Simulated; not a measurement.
# Geometry relaxation of SnH6O3

SnH6O3, computed with RKS BHLYP-D4/def2-SVP.

The input holds or restrains some coordinates. It belongs to a series of runs on one base structure; here: pulled along the bonds that form and break, towards end A.

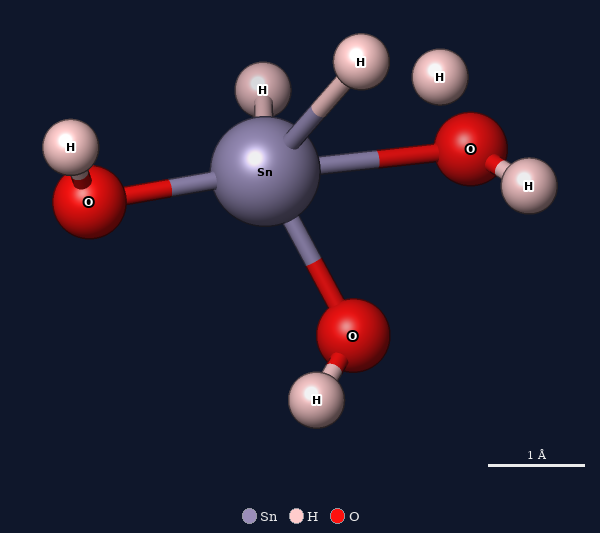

**Figure 1.** The input geometry (ball-and-stick view, seen at a tilt). Sticks mark near contacts. Bond lengths as drawn: H–O 1.01 Å, H–Sn 1.74 to 2.09 Å and O–Sn 1.96 to 2.26 Å.

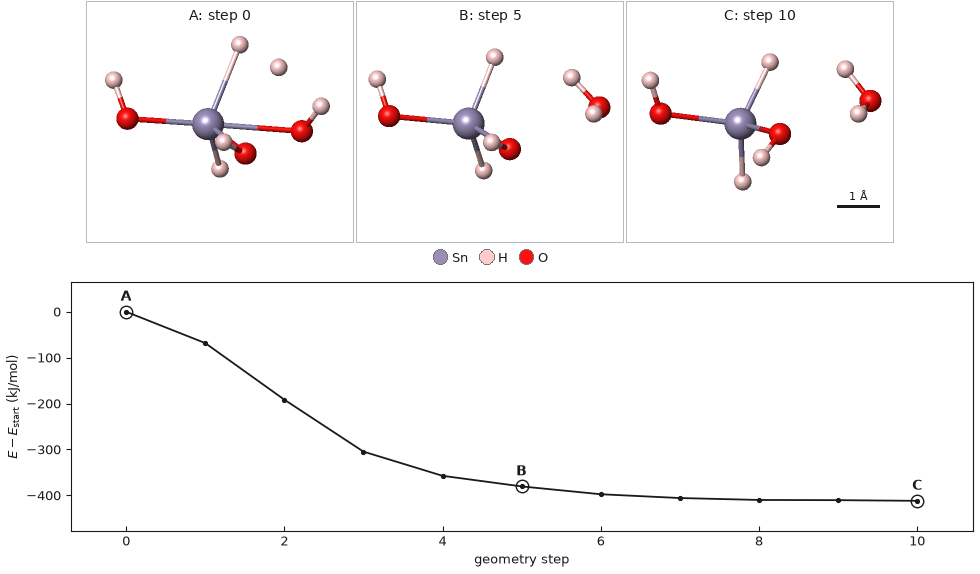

**Figure 2.** Frames of the restrained relaxation (ball-and-stick view, seen at a tilt) above the curves, on which the letters mark them (the first geometry is step 0 here and step 1 in the log).

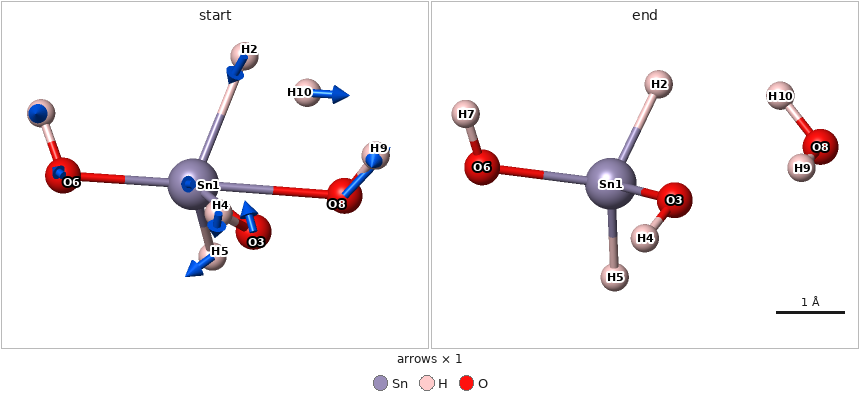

**Figure 3.** Before (left) and after (right) the restrained relaxation, at one scale (ball-and-stick view, seen at a tilt). The blue arrows give the displacements, at true length. The energy falls by 411.8 kJ/mol in 10 geometry steps. The largest force component goes from 4.9 to 0.86 eV/Å. O8 moves most after the best rigid fit: 1.00 Å. Largest moves by element: O 1.00 Å, H 0.65 Å, Sn 0.31 Å. Among the contacts that change: Sn1–O8 2.260 → 3.152 Å, O8–H10 1.636 → 0.977 Å, Sn1–H2 2.090 → 1.729 Å, O6–H7 1.010 → 0.955 Å. New bonds form: O8–H10 (1.64 → 0.98 Å). Bonds break: Sn1–O8 (2.26 → 3.15 Å). Among the angles that change: H2–Sn1–H5 109.5° → 119.7°, H2–Sn1–O3 109.4° → 101.2°, Sn1–O6–H7 109.5° → 117.2°. (Atoms are counted from 1 in the order of the input.)

The input and output of the run follow.

The input:
```yaml
crystal:
  periodic: [false, false, false]
  atoms:
    - { symbol: Sn, position_ang: [0.0, 0.0, 0.0] }
    - { symbol: H, position_ang: [0.0, 0.0, 2.09] }
    - { symbol: O, position_ang: [1.8483, 0.0, -0.6527] }
    - { symbol: H, position_ang: [2.1646, -0.9521, -0.7693] }
    - { symbol: H, position_ang: [-0.8195, 1.4198, -0.5794] }
    - { symbol: O, position_ang: [-0.9232, -1.5994, -0.6527] }
    - { symbol: H, position_ang: [-1.3778, -2.065, 0.1197] }
    - { symbol: O, position_ang: [1.1853, 1.7874, 0.7126] }
    - { symbol: H, position_ang: [1.9622, 1.4737, 1.2766] }
    - { symbol: H, position_ang: [0.588, 0.8867, 1.9402] }
basis:
  gaussian: { orbitals: def2-SVP }
hamiltonian:
  xc: { name: BHLYP }
  dispersion: d4
relax:
  f_tol: 0.15
  max_steps: 25
  restrain:
    - { distance: [0, 7], at: 3.16, k: 30.0 }
    - { distance: [9, 1], at: 1.86, k: 30.0 }
    - { distance: [0, 1], at: 1.74, k: 30.0 }
    - { distance: [9, 7], at: 1.01, k: 30.0 }
```

Launched with:
```bash
dft run input.yaml --threads 2 --pin off --max-ram 3072MiB --backend cpu --events-out ev --progress --plain --runs-dir out
```

The program's output:
```
The last accepted step is kept in [file] (removed where the run ends without a failure and the disk answers)
Engine: dft, aarch64-unknown-linux-gnu
Functional definition: BHLYP
  parameter a = 0.5
  exchange = (1 - a)*b88_x + a*exact_x
  correlation = lyp_c
1121 factors; integrals over basis functions are off by at most 4.5e-4 eV
mean field evaluation 1: about -12043.8821 eV, gradient 7.9e1 eV
mean field evaluation 2: about -12000.2238 eV, gradient 1.6e2 eV
mean field evaluation 4: about -12055.7732 eV, gradient 8.4e0 eV
mean field evaluation 8: about -12055.9228 eV, gradient 3.1e-1 eV
mean field evaluation 16: about -12055.9233 eV, gradient 6.2e-5 eV
mean field -12055.92330144 eV, -443.0470095295 hartree, gradient 6.2e-5 eV, S^2 0.000000; 0 other end points of the search recorded, 0 dependent functions left out
the calculation of the forces begins
reference -12055.92347730 eV, -443.0470159922 hartree; 26, 26 occupied and 72, 72 virtual orbitals, 1121 factors
relax step   1: F+E_penalty+E_count = -12056.16068411 eV  Δ(F+E_penalty+E_count) = +0.000e0 eV  max|allowed force component| = 4.929e0 eV/Å  E_restraint = 29.11419345 eV  max|allowed force component, restraints' pulls added| = 2.975e1 eV/Å  Δτ_max = 0.0000 Å  (27 SCF iters, accepted)
  distance Sn 0 - O 7 = 2.2600 Å
  distance H 9 - H 1 = 1.0744 Å
  distance Sn 0 - H 1 = 2.0900 Å
  distance H 9 - O 7 = 1.6356 Å
these checks for a lower state are left out or cut short: starts, cluster_reference, orbital_swaps, neighbouring_geometries, increment
1121 factors; integrals over basis functions are off by at most 5.1e-4 eV
mean field -12056.63830374 eV, -443.0732853793 hartree, gradient 5.9e-5 eV, S^2 0.000000; 0 other end points of the search recorded, 0 dependent functions left out
[... from here on the field's lines of each further geometry are left out, up to the last ...]
relax step   2: F+E_penalty+E_count = -12056.86813620 eV  Δ(F+E_penalty+E_count) = -7.075e-1 eV  max|allowed force component| = 5.052e0 eV/Å  E_restraint = 14.40152123 eV  max|allowed force component, restraints' pulls added| = 2.236e1 eV/Å  Δτ_max = 0.1955 Å  (32 SCF iters, accepted)
relax step   3: F+E_penalty+E_count = -12058.14511238 eV  Δ(F+E_penalty+E_count) = -1.277e0 eV  max|allowed force component| = 5.957e0 eV/Å  E_restraint = 5.57917380 eV  max|allowed force component, restraints' pulls added| = 1.328e1 eV/Å  Δτ_max = 0.1932 Å  (32 SCF iters, accepted)
relax step   4: F+E_penalty+E_count = -12059.31774635 eV  Δ(F+E_penalty+E_count) = -1.173e0 eV  max|allowed force component| = 5.260e0 eV/Å  E_restraint = 1.44543685 eV  max|allowed force component, restraints' pulls added| = 5.526e0 eV/Å  Δτ_max = 0.1948 Å  (30 SCF iters, accepted)
relax step   5: F+E_penalty+E_count = -12059.86378278 eV  Δ(F+E_penalty+E_count) = -5.460e-1 eV  max|allowed force component| = 2.996e0 eV/Å  E_restraint = 0.21463582 eV  max|allowed force component, restraints' pulls added| = 2.397e0 eV/Å  Δτ_max = 0.1947 Å  (30 SCF iters, accepted)
relax step   6: F+E_penalty+E_count = -12060.10344142 eV  Δ(F+E_penalty+E_count) = -2.397e-1 eV  max|allowed force component| = 2.931e0 eV/Å  E_restraint = 0.06419175 eV  max|allowed force component, restraints' pulls added| = 2.380e0 eV/Å  Δτ_max = 0.1952 Å  (31 SCF iters, accepted)
relax step   7: F+E_penalty+E_count = -12060.28005022 eV  Δ(F+E_penalty+E_count) = -1.766e-1 eV  max|allowed force component| = 2.099e0 eV/Å  E_restraint = 0.03232599 eV  max|allowed force component, restraints' pulls added| = 1.371e0 eV/Å  Δτ_max = 0.1993 Å  (29 SCF iters, accepted)
relax step   8: F+E_penalty+E_count = -12060.36547661 eV  Δ(F+E_penalty+E_count) = -8.543e-2 eV  max|allowed force component| = 1.453e0 eV/Å  E_restraint = 0.02063864 eV  max|allowed force component, restraints' pulls added| = 6.303e-1 eV/Å  Δτ_max = 0.1993 Å  (29 SCF iters, accepted)
relax step   9: F+E_penalty+E_count = -12060.40897101 eV  Δ(F+E_penalty+E_count) = -4.349e-2 eV  max|allowed force component| = 9.199e-1 eV/Å  E_restraint = 0.02200675 eV  max|allowed force component, restraints' pulls added| = 1.602e-1 eV/Å  Δτ_max = 0.2000 Å  (30 SCF iters, accepted)
relax step  10: F+E_penalty+E_count = -12060.41347092 eV  Δ(F+E_penalty+E_count) = -4.500e-3 eV  max|allowed force component| = 9.113e-1 eV/Å  E_restraint = 0.02136070 eV  max|allowed force component, restraints' pulls added| = 1.832e-1 eV/Å  Δτ_max = 0.1942 Å  (30 SCF iters, accepted)
the calculation of the forces begins
reference -12060.22121776 eV, -443.2049550412 hartree; 26, 26 occupied and 72, 72 virtual orbitals, 1122 factors
relax step  11: F+E_penalty+E_count = -12060.42872209 eV  Δ(F+E_penalty+E_count) = -1.525e-2 eV  max|allowed force component| = 8.578e-1 eV/Å  E_restraint = 0.02183783 eV  max|allowed force component, restraints' pulls added| = 1.057e-1 eV/Å  Δτ_max = 0.1577 Å  (32 SCF iters, accepted)
  distance Sn 0 - O 7 = 3.1517 Å
  distance H 9 - H 1 = 1.8731 Å
  distance Sn 0 - H 1 = 1.7285 Å
  distance H 9 - O 7 = 0.9771 Å
1122 factors; integrals over basis functions are off by at most 7.3e-4 eV
mean field evaluation 96: about -12060.2210 eV, gradient 9.0e-3 eV
mean field -12060.22104955 eV, -443.2049488595 hartree, gradient 1.3e-5 eV, S^2 0.000000; 1 other end points of the search recorded, 0 dependent functions left out
the calculation of the forces begins
reference -12060.22121776 eV, -443.2049550412 hartree; 26, 26 occupied and 72, 72 virtual orbitals, 1122 factors
Total energy: -12060.42889030 eV, -443.2125868663 hartree
Atom 0 at    -0.302087    -0.006920    -0.010980 Å, force     0.020526     0.242202     0.533047 eV/Å
Atom 1 at    -0.422736     0.246250     1.694625 Å, force    -0.232756    -0.255215    -0.434808 eV/Å
Atom 2 at     1.656331    -0.222758    -0.231088 Å, force     0.019986    -0.041509     0.004803 eV/Å
Atom 3 at     1.931437    -0.681250    -1.022507 Å, force     0.039578     0.018207    -0.005488 eV/Å
Atom 4 at    -0.951195     1.135145    -1.075068 Å, force     0.008658    -0.021780     0.007887 eV/Å
Atom 5 at    -1.128716    -1.709665    -0.537004 Å, force    -0.027683    -0.042878    -0.089154 eV/Å
Atom 6 at    -0.948932    -2.469399     0.012417 Å, force     0.026331     0.034970     0.030457 eV/Å
Atom 7 at     1.596350     1.956574     1.561827 Å, force    -0.674001    -0.763578     0.392220 eV/Å
Atom 8 at     2.136975     1.379324     1.014090 Å, force    -0.029945    -0.028187     0.003314 eV/Å
Atom 9 at     1.060475     1.323798     2.078688 Å, force     0.849306     0.857769    -0.442280 eV/Å
Dipole moment:    -0.116315    -0.426695    -0.035085 e Å
```

Trajectory as extended XYZ (Å, eV, eV/Å), 11 frames, from step=1 to step=11:
```
10
Properties=species:S:1:pos:R:3:forces:R:3 step=1 energy=-12056.16068
Sn    0.0000    0.0000    0.0000    0.9830   3.6359  -0.8174
H     0.0000    0.0000    2.0900    0.7531   0.8689  -0.4037
O     1.8483    0.0000   -0.6527    0.8698  -4.4737  -0.5702
H     2.1646   -0.9521   -0.7693   -0.4175   2.1817  -0.2110
H    -0.8195    1.4198   -0.5794   -0.4611  -0.9189   0.2006
O    -0.9232   -1.5994   -0.6527   -1.0858  -1.6491   2.5799
H    -1.3778   -2.0650    0.1197    0.9323   0.8225  -2.0519
O     1.1853    1.7874    0.7126    0.3416  -1.4440   4.9286
H     1.9622    1.4737    1.2766   -1.0527   1.0116  -2.0540
H     0.5880    0.8867    1.9402   -0.8627  -0.0349  -1.6009
10
Properties=species:S:1:pos:R:3:forces:R:3 step=2 energy=-12056.86814
Sn   -0.0601   -0.0821    0.0126    1.9339   4.6525   0.6035
H    -0.0582   -0.0900    2.0326    0.1355  -0.0593  -1.4563
O     1.8407   -0.0248   -0.6511   -0.4412  -2.6649   0.1321
H     2.1654   -0.9458   -0.7727   -0.2284   1.2333  -0.1479
H    -0.8228    1.4098   -0.5769   -0.0178  -1.2396   0.3325
O    -0.9334   -1.6190   -0.6450   -1.5556  -2.6750   0.9165
H    -1.3761   -2.0646    0.1120    0.4229   0.2138  -1.3163
O     1.2169    1.8628    0.8510   -2.1455  -2.7709   5.0522
H     1.9782    1.4727    1.2778    1.3125   0.4864  -0.9689
H     0.6774    1.0320    1.8447    0.5838   2.8238  -3.1474
10
Properties=species:S:1:pos:R:3:forces:R:3 step=3 energy=-12058.14511
Sn   -0.1166   -0.1561    0.0292    2.9873   5.9573   1.2625
H    -0.1059   -0.1668    1.9594   -0.1248  -0.4216  -1.6866
O     1.8268   -0.0390   -0.6446   -1.2327  -1.6577   0.5167
H     2.1637   -0.9389   -0.7734   -0.0630   0.5932  -0.1307
H    -0.8191    1.3946   -0.5722    0.1521  -1.4502   0.3865
O    -0.9517   -1.6518   -0.6486   -1.7601  -3.3154  -0.5459
H    -1.3770   -2.0689    0.1046   -0.1808  -0.5040  -0.5338
O     1.2378    1.9179    0.9902   -3.2331  -3.2593   4.6893
H     2.0095    1.4730    1.2752    2.5315   0.0693  -0.8382
H     0.7604    1.1873    1.7653    0.9236   3.9885  -3.1198
10
Properties=species:S:1:pos:R:3:forces:R:3 step=4 energy=-12059.31775
Sn   -0.1616   -0.1973    0.0308    2.9636   5.2600   0.7413
H    -0.1329   -0.2172    1.8526   -0.1448  -0.3940  -1.1323
O     1.7949   -0.0595   -0.6294   -1.4136  -0.9635   0.6336
H     2.1624   -0.9357   -0.7749   -0.0192   0.2139  -0.0866
H    -0.8132    1.3579   -0.5635    0.1141  -1.2833   0.3010
O    -0.9824   -1.7124   -0.6666   -1.1849  -2.4092  -0.8147
H    -1.3914   -2.0942    0.1005   -0.5066  -0.8888  -0.0691
O     1.2745    2.0099    1.1580   -0.4667  -2.6054   2.1661
H     2.0695    1.4721    1.2524    0.8131   0.8754  -1.0897
H     0.8082    1.3276    1.7251   -0.1550   2.1950  -0.6495
10
Properties=species:S:1:pos:R:3:forces:R:3 step=5 energy=-12059.86378
Sn   -0.1844   -0.1692   -0.0143    2.2745   2.0549   0.6852
H    -0.1309   -0.2207    1.7475   -0.1641  -0.2774  -0.5518
O     1.7551   -0.0871   -0.6077   -0.9006  -0.4714   0.3534
H     2.1563   -0.9409   -0.7773   -0.1036   0.1043  -0.0187
H    -0.8091    1.2826   -0.5502   -0.3649   0.0943  -0.3058
O    -1.0049   -1.7623   -0.6738   -0.5142  -1.0238  -0.3371
H    -1.4161   -2.1395    0.0963   -0.3425  -0.6704  -0.0358
O     1.3473    2.1039    1.3122    0.3166  -2.9965   0.8564
H     2.1097    1.4844    1.2065   -0.4165   1.4282  -0.5253
H     0.8048    1.3999    1.7458    0.2152   1.7578  -0.1204
10
Properties=species:S:1:pos:R:3:forces:R:3 step=6 energy=-12060.10344
Sn   -0.1699   -0.1446   -0.0590    0.3404   1.5910   0.1782
H    -0.1227   -0.1746    1.6690   -0.1810  -0.2037  -0.1732
O     1.7433   -0.1353   -0.6001   -0.3362   0.0223   0.1204
H     2.1297   -0.9884   -0.7828   -0.0138  -0.0816  -0.0453
H    -0.9025    1.3161   -0.6827    0.2708  -0.8275   0.0930
O    -1.0096   -1.8011   -0.6616   -0.0940  -0.2211  -0.0679
H    -1.4188   -2.2269    0.0888   -0.0878  -0.2564  -0.0847
O     1.3919    2.1381    1.4914    1.5114  -2.9305  -0.8210
H     2.1148    1.5292    1.0968   -1.7311   1.9304   0.7800
H     0.8718    1.4385    1.9250    0.3213   0.9773   0.0206
10
Properties=species:S:1:pos:R:3:forces:R:3 step=7 energy=-12060.28005
Sn   -0.2054   -0.0786   -0.0346    0.5966   0.9808   0.2178
H    -0.1178   -0.0789    1.6963   -0.3729  -0.1868  -0.3392
O     1.7011   -0.1688   -0.5732   -0.0991   0.0075   0.1351
H     1.9666   -1.0373   -0.8712    0.0329   0.0268  -0.0349
H    -0.8968    1.2398   -0.8667   -0.0004  -0.2407   0.1808
O    -0.9795   -1.7549   -0.6650   -0.2800  -0.4395   0.1985
H    -1.2899   -2.2866    0.0689    0.0010  -0.1137  -0.2388
O     1.4122    2.1225    1.5458    0.3643  -2.0991  -0.1615
H     2.0920    1.5515    1.1113   -0.7826   0.9814   0.3974
H     0.9454    1.4423    2.0734    0.5403   1.0834  -0.3550
10
Properties=species:S:1:pos:R:3:forces:R:3 step=8 energy=-12060.36548
Sn   -0.2391   -0.0283   -0.0360    0.2410   0.3135   0.4646
H    -0.2869    0.0265    1.6949   -0.2561  -0.1595  -0.3698
O     1.6994   -0.1170   -0.4519   -0.0671  -0.2973  -0.0600
H     1.9362   -0.9534   -0.8644    0.0111   0.3136   0.1110
H    -0.9591    1.2192   -0.9205   -0.0187  -0.0617   0.0072
O    -0.9477   -1.7601   -0.6386   -0.1253  -0.1985   0.1334
H    -1.2166   -2.3541    0.0648    0.0956   0.1233  -0.1935
O     1.5052    2.0490    1.5682   -0.3685  -1.4529   0.0134
H     2.1269    1.5263    1.0356   -0.2677   0.3500   0.2142
H     1.0096    1.3429    2.0329    0.7556   1.0697  -0.3206
10
Properties=species:S:1:pos:R:3:forces:R:3 step=9 energy=-12060.40897
Sn   -0.2958   -0.0078   -0.0185    0.0499   0.3012   0.4667
H    -0.3870    0.1809    1.6997   -0.2828  -0.2844  -0.4143
O     1.6515   -0.1540   -0.3223    0.1602   0.0106   0.0522
H     1.9215   -0.8614   -0.9043   -0.0045   0.0156  -0.0341
H    -0.9805    1.1895   -0.9978   -0.0090  -0.0683   0.0045
O    -1.0285   -1.7314   -0.6192   -0.0590   0.0677  -0.0708
H    -1.0380   -2.4344    0.0240    0.0214  -0.0629   0.0709
O     1.5530    1.9891    1.5657   -0.6336  -0.8176   0.3590
H     2.1511    1.4924    1.0020   -0.0132  -0.0819  -0.0286
H     1.0808    1.2883    2.0557    0.7705   0.9199  -0.4056
10
Properties=species:S:1:pos:R:3:forces:R:3 step=10 energy=-12060.41347
Sn   -0.2976   -0.0152   -0.0211    0.2276   0.2298   0.4453
H    -0.4145    0.2177    1.6892   -0.2739  -0.2843  -0.4410
O     1.6681   -0.1689   -0.2662   -0.0449  -0.0794  -0.0714
H     1.9322   -0.7027   -1.0157    0.0051   0.0605   0.0896
H    -0.9754    1.1342   -1.0627    0.0096  -0.0444   0.0222
O    -1.0169   -1.7554   -0.5926   -0.1027  -0.1376   0.1568
H    -1.0870   -2.4349    0.0803    0.0741   0.1832  -0.1571
O     1.5762    1.9619    1.5639   -0.6483  -0.8043   0.4453
H     2.1728    1.4190    1.0417   -0.0479  -0.0348  -0.0748
H     1.0699    1.2955    2.0683    0.8012   0.9113  -0.4149
10
Properties=species:S:1:pos:R:3:forces:R:3 step=11 energy=-12060.42872
Sn   -0.3021   -0.0069   -0.0110    0.0205   0.2422   0.5330
H    -0.4227    0.2462    1.6946   -0.2328  -0.2552  -0.4348
O     1.6563   -0.2228   -0.2311    0.0200  -0.0415   0.0048
H     1.9314   -0.6813   -1.0225    0.0396   0.0182  -0.0055
H    -0.9512    1.1351   -1.0751    0.0087  -0.0218   0.0079
O    -1.1287   -1.7097   -0.5370   -0.0277  -0.0429  -0.0892
H    -0.9489   -2.4694    0.0124    0.0263   0.0350   0.0305
O     1.5963    1.9566    1.5618   -0.6740  -0.7636   0.3922
H     2.1370    1.3793    1.0141   -0.0299  -0.0282   0.0033
H     1.0605    1.3238    2.0787    0.8493   0.8578  -0.4423
```

Summary:

| quantity | value |
| --- | --- |
| outcome | converged under the restraints of the input |
| total energy | −12060.4289 eV |
| mean-field energy | −12060.2212 eV |
| largest force (length of the vector) at the end, held atoms and coordinates included | 1.286 eV/Å |
| hardware | 2 threads of Arm Neoverse V1, 24 GiB of memory available, shared host |
| wall time | 32 s (CPU time 61 s) |
| peak memory | 0.22 GiB |
